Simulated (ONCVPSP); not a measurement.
## Pseudopotential generation for Ce

System: cerium (Ce, Z = 58), core [Xe] 4f1, reference valence 5d1 6s1 6p1, valence charge 3.
Method: ONCV potential, PBE, scalar-relativistic, made with ONCVPSP 4.0.1.

Input:
```
# ATOM AND REFERENCE CONFIGURATION
# atsym  z   nc   nv     iexc    psfile
  Ce 58.00   12    3        4      upf
#
#   n    l    f
    1    0    2.00
    2    0    2.00
    2    1    6.00
    3    0    2.00
    3    1    6.00
    3    2   10.00
    4    0    2.00
    4    1    6.00
    4    2   10.00
    4    3    1.00
    5    0    2.00
    5    1    6.00
    5    2    1.00
    6    0    1.00
    6    1    1.00
#
# PSEUDOPOTENTIAL AND OPTIMIZATION
# lmax
    2
#
#   l,   rc,      ep,       ncon, nbas, qcut
    0    3.05    0.00    3    7    2.10
    1    3.50    0.00    4    8    2.80
    2    4.00    0.00    4    8    4.70
#
# LOCAL POTENTIAL
# lloc, lpopt,  rc(5),   dvloc0
    0    5    3.05    0.00
#
# VANDERBILT-KLEINMAN-BYLANDER PROJECTORs
# l, nproj, debl
    0    0    1.60
    1    1    3.50
    2    2    3.70
#
# MODEL CORE CHARGE
# icmod, fcfact, rcfact
    3    5.25    1.65
#
# LOG DERIVATIVE ANALYSIS
# epsh1, epsh2, depsh
   -2.00    5.00    0.02
#
# OUTPUT GRID
# rlmax, drl
    6.00    0.01
#
# TEST CONFIGURATIONS
# ncnf
    4
# nvcnf
#   n    l    f
    3
    5    2    1.00
    6    0    2.00
    6    1    0.00
#
    3
    5    2    1.00
    6    0    1.00
    6    1    0.00
#
    3
    5    2    1.00
    6    0    0.00
    6    1    0.00
#
    3
    5    2    1.00
    6    0    0.00
    6    1    2.00
#
```

Command:
```bash
oncvpsp.x < Ce.dat > Ce.out
```

Log (extracts):
```
ONCVPSP  (Optimized Norm-Conservinng Vanderbilt PSeudopotential)
scalar-relativistic version 4.0.1

#   n    l    f        energy (Ha)
    1    0    2.00    -1.4799832E+03
    2    0    2.00    -2.3700103E+02
    2    1    6.00    -2.1225396E+02
    3    0    2.00    -5.1067370E+01
    3    1    6.00    -4.3198085E+01
    3    2   10.00    -3.2023716E+01
    4    0    2.00    -1.0366706E+01
    4    1    6.00    -7.7981824E+00
    4    2   10.00    -4.1020483E+00
    4    3    1.00    -2.3920687E-01
    5    0    2.00    -1.5334348E+00
    5    1    6.00    -8.9468207E-01
    5    2    1.00    -1.4537271E-01
    6    0    1.00    -1.6050964E-01
    6    1    1.00    -6.8544660E-02

Reference configufation results
  iterations    29
  all-electron total energy (Ha)   -8.86036639D+03

Begin loop to  construct optimized pseudo wave functions
and semi-local pseudopoentials for all angular momenta

Calculating optimized projector #   1

 for l=   0

    Fraction of norm inside rc  0.188806
    Optimizing pswf for qcut=   2.10 a_B^-1,  ecut=   2.20 Ha
    Residual kinetic energy error=  1.03D-04 Ha
 ERROR pspot:  first pseudo wave function has node,          program will stop
 ERROR pspot: try changing psp parameters for this l
```

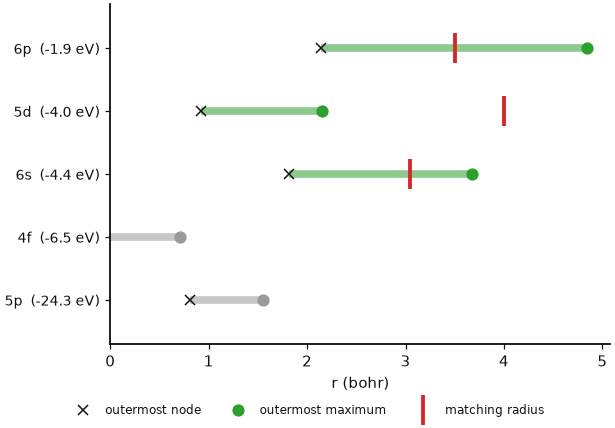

Figure 1. Outer shells of the all-electron reference atom: each bar runs from the outermost node (or the nucleus) to the outermost maximum of u(r); the tick is the radius chosen for the pseudo-wave. Shells without a tick have no pseudo-wave of their own. Levels, nodes and maxima are from ld1.x, scalar-relativistic.

- Radii against the shells: 6s: 3.05 bohr, between node and maximum; 5d: 4.00 bohr, outside the maximum; 6p: 3.50 bohr, between node and maximum.

Outcome:

- outcome: ended with an error
- hardware: 1 CPU thread, shared host
- wall time: 0.65 s

What went wrong:

The generator stopped with the message “ERROR pspot: first pseudo wave function has node, program will stop”. In words: the optimised pseudo-wave of the first projector has a node, so the radial equation cannot be inverted for a potential. The open f shell is frozen into the core, so the potential fits one valence alone and carries no f magnetism. It was at work on the s channel when it stopped.
